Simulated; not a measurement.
# C2H6O (ethanol) at RPA@PBE0/cc-pVDZ

Aim: the vertical ionisation energy of C2H6O (ethanol) at RPA@PBE0/cc-pVDZ, from 2 runs. 

Program for the calculation: unnamed code.

56 further runs of the same task are left out: 56 set aside as unsound or not needed.

**1. Starting point**

The species is C2H6O (9 atoms), meant as a singlet with charge 0. SMILES: `CCO`. The coordinates come from a PBE0-D4/def2-TZVP relaxation. This is one conformer, not always the lowest.

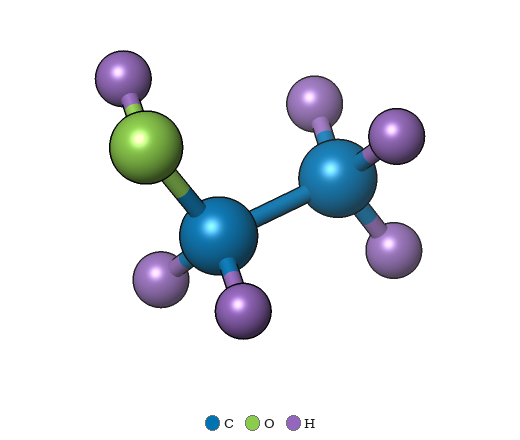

Viewed from a chosen angle; carbon blue, oxygen green, hydrogen purple.

**2. A single-point energy at RPA@PBE0/cc-pVDZ**

Input file input.yaml:

```yaml
crystal:
  periodic: [false, false, false]
  atoms:
    - {symbol: C, position_ang: [-0.536400, 0.571600, -0.468400]}
    - {symbol: C, position_ang: [0.307400, -0.600000, -0.015300]}
    - {symbol: O, position_ang: [1.205500, -0.261400, 1.021600]}
    - {symbol: H, position_ang: [-1.182000, 0.285400, -1.302900]}
    - {symbol: H, position_ang: [0.097600, 1.400900, -0.789000]}
    - {symbol: H, position_ang: [-1.181600, 0.928100, 0.340800]}
    - {symbol: H, position_ang: [0.932300, -0.956600, -0.837500]}
    - {symbol: H, position_ang: [-0.337800, -1.437600, 0.285600]}
    - {symbol: H, position_ang: [0.695000, 0.069600, 1.765000]}
basis:
  gaussian:
    orbitals: cc-pVDZ
total_charge: 0
hamiltonian:
  xc: {name: PBE0}
correlation:
  method: rpa
  frozen_orbitals: {C: 1, H: 0, O: 1}
accuracy: high
```

Launch:

```
$ dft run input.yaml --threads 1 --pin off --max-ram 3480MiB --events-out events.jsonl --progress --plain --runs-dir runs
```

Output:

```text
Warning: RAYON_NUM_THREADS=1 ignored (pool sized by the plan → 1); use --threads N
Functional definition: PBE0
  name "PBE0"
  parameter a = 0.25
  parameter kappa = 0.804
  parameter beta = 0.06672455060314922
  exchange = (1 - a)*pbe_x(kappa = kappa, mu = beta*pi^2/3) + a*exact_x
  correlation = pbe_c(beta = beta)
1742 factors; integrals over basis functions are off by at most 3.5e-9 eV
mean field evaluation 1: about -4209.0604 eV, gradient 4.8e1 eV
mean field evaluation 2: about -4209.0554 eV, gradient 4.8e1 eV
mean field evaluation 4: about -4214.0042 eV, gradient 4.6e0 eV
mean field evaluation 8: about -4214.0424 eV, gradient 2.5e-1 eV
mean field evaluation 16: about -4214.0426 eV, gradient 8.8e-6 eV
mean field -4214.04257683 eV, -154.8632083178 hartree, gradient 3.9e-8 eV, S^2 0.000000; 0 other end points of the search recorded, 0 dependent functions left out
3 core orbitals not correlated: weight in the atoms' cores, before any rotation towards them, 1.000 or more for the frozen orbitals, at most 0.000 for the correlated occupied ones
reference -4192.75045048 eV, -154.0807371066 hartree; 10, 10 occupied and 59, 59 virtual orbitals, 1742 factors
Total energy: -4212.08592026 eV, -154.7913025152 hartree
```

It took 7.2 s on 1 thread of Arm Neoverse V1, shared host; peak memory 0.25 GiB.

**3. The doublet cation, same level**

Input file molecule.yaml:

```yaml
crystal:
  periodic: [false, false, false]
  atoms:
    - {symbol: C, position_ang: [-0.536400, 0.571600, -0.468400]}
    - {symbol: C, position_ang: [0.307400, -0.600000, -0.015300]}
    - {symbol: O, position_ang: [1.205500, -0.261400, 1.021600]}
    - {symbol: H, position_ang: [-1.182000, 0.285400, -1.302900]}
    - {symbol: H, position_ang: [0.097600, 1.400900, -0.789000]}
    - {symbol: H, position_ang: [-1.181600, 0.928100, 0.340800]}
    - {symbol: H, position_ang: [0.932300, -0.956600, -0.837500]}
    - {symbol: H, position_ang: [-0.337800, -1.437600, 0.285600]}
    - {symbol: H, position_ang: [0.695000, 0.069600, 1.765000]}
basis:
  gaussian: {orbitals: cc-pVDZ}
total_charge: 1
magnetization: {spin_polarized: true, initial_magnetization: 1}
hamiltonian: {xc: {name: PBE0}}
correlation: {method: rpa, frozen_orbitals: {C: 1, H: 0, O: 1}}
accuracy: high
```

Launch:

```
$ dft run molecule.yaml --threads 1 --pin off --max-ram 3480MiB --events-out events.jsonl --progress --plain --runs-dir runs
```

Output, shortened:

```text
Warning: RAYON_NUM_THREADS=1 ignored (pool sized by the plan → 1); use --threads N
[... 2 set-up lines as earlier in the session ...]
[...]
1742 factors; integrals over basis functions are off by at most 3.5e-9 eV
[...]
mean field -4203.77606190 eV, -154.4859208529 hartree, gradient 6.7e-8 eV, S^2 0.754212; 3 other end points of the search recorded, 0 dependent functions left out
3 core orbitals not correlated: weight in the atoms' cores, before any rotation towards them, 1.000 or more for the frozen orbitals, at most 0.000 for the correlated occupied ones
reference -4182.87625080 eV, -153.7178669617 hartree; 10, 9 occupied and 59, 60 virtual orbitals, 1742 factors
Total energy: -4201.75360876 eV, -154.4115970712 hartree
```

Run time: 15 s. Hardware: 1 thread of Arm Neoverse V1, shared host; peak memory 0.32 GiB.

**4. Results**

At RPA@PBE0/cc-pVDZ, 3 core orbitals frozen:

```
                                          quantity          value
                       singlet C2H6O: total energy  -154.79130 Eh
   singlet C2H6O: RPA correlation energy (valence)     -710.6 mEh
                      doublet cation: total energy  -154.41160 Eh
  doublet cation: RPA correlation energy (valence)     -693.7 mEh
 doublet cation: ⟨S²⟩ of the reference determinant          0.754
vertical ionisation energy (to the doublet cation)      10.332 eV
```

The vertical ionisation energy comes to 10.33 eV (238 kcal/mol).
